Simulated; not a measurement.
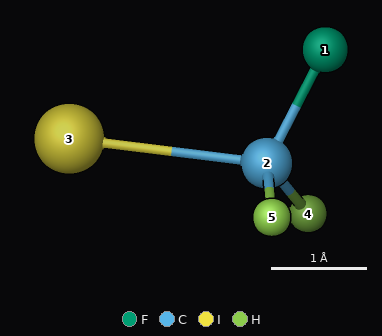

The structure as given in the input (ball-and-stick view, seen at a tilt; atoms are numbered from 1 in the order of the input).

# Run report: CH2FI, single-point calculation

System: CH2FI, SMILES FCI.
Method: PBE-QIDH/def2-SVP, RKS, core potentials def2-SVP.

The geometry comes from this level: PBE0-D4/def2-TZVP.

The input:
```yaml
crystal:
  periodic: [false, false, false]
  atoms:
    - {symbol: F, position_ang: [1.196300, 0.710900, -0.175500]}
    - {symbol: C, position_ang: [0.160600, -0.114100, 0.103400]}
    - {symbol: I, position_ang: [-1.632300, 0.547900, -0.864200]}
    - {symbol: H, position_ang: [0.368100, -1.112000, -0.277200]}
    - {symbol: H, position_ang: [-0.042700, -0.106200, 1.172200]}
basis:
  gaussian: {orbitals: def2-SVP}
hamiltonian: {xc: {name: PBE-QIDH}}
correlation: {frozen_orbitals: {C: 1, F: 1, H: 0, I: 4}}
accuracy: high
output: {orbitals: {seedname: orbitals}}
```

Run on 1 thread of Arm Neoverse V1, 24 GiB of memory available, shared host.

Launched with:
```bash
dft run input.yaml --threads 1 --pin off --max-ram 3480MiB --events-out events.jsonl --progress --plain --runs-dir runs
```

The program's output:
```
Functional definition: PBE-QIDH
  name "PBE-QIDH"
  parameter a = 3^(-1/3)
  parameter c = 1/3
  exchange = (1 - a)*pbe_x + a*exact_x
  correlation = (1 - c)*pbe_c + c*(mp2_os + mp2_ss)
1500 factors; integrals over basis functions are off by at most 3.2e-9 eV
mean field evaluation 1: about -11865.7732 eV, gradient 1.8e1 eV
mean field evaluation 2: about -11865.8361 eV, gradient 1.8e1 eV
mean field evaluation 4: about -11866.4792 eV, gradient 1.8e0 eV
mean field evaluation 8: about -11866.4884 eV, gradient 1.1e-1 eV
mean field evaluation 16: about -11866.4884 eV, gradient 1.1e-5 eV
mean field -11866.48844874 eV, -436.0854070963 hartree, gradient 2.8e-8 eV, S^2 0.000000; 0 other end points of the search recorded, 0 dependent functions left out
6 core orbitals not correlated: weight in the atoms' cores, before any rotation towards them, 1.000 or more for the frozen orbitals, at most 0.000 for the correlated occupied ones
reference -11866.48844938 eV, -436.0854071199 hartree; 15, 15 occupied and 43, 43 virtual orbitals, 1500 factors
second order -13.61566303 eV of doubles, -0.00000000 eV of singles
Total energy: -11871.02700372 eV, -436.2521959157 hartree
```

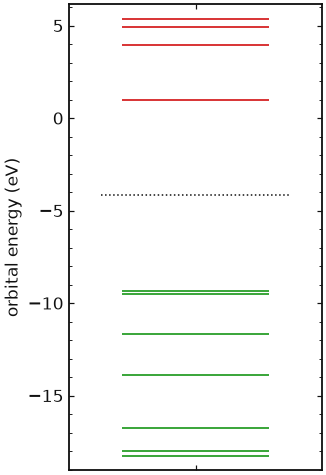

Orbital energies near the frontier; the dotted line parts filled from empty levels, and levels within 0.02 eV of each other stand side by side. Highest filled −9.35 eV, lowest empty 1.00 eV, 10.35 eV apart.

Key numbers:

```tsv
quantity	value
outcome	converged
total energy	−436.252196 hartree
SCF energy	−436.085407 hartree
basis functions	64
SCF solution under orbital rotations	stable
HOMO	−9.35 eV
LUMO	1.00 eV
wall time	6.6 s
peak memory	0.18 GiB
```
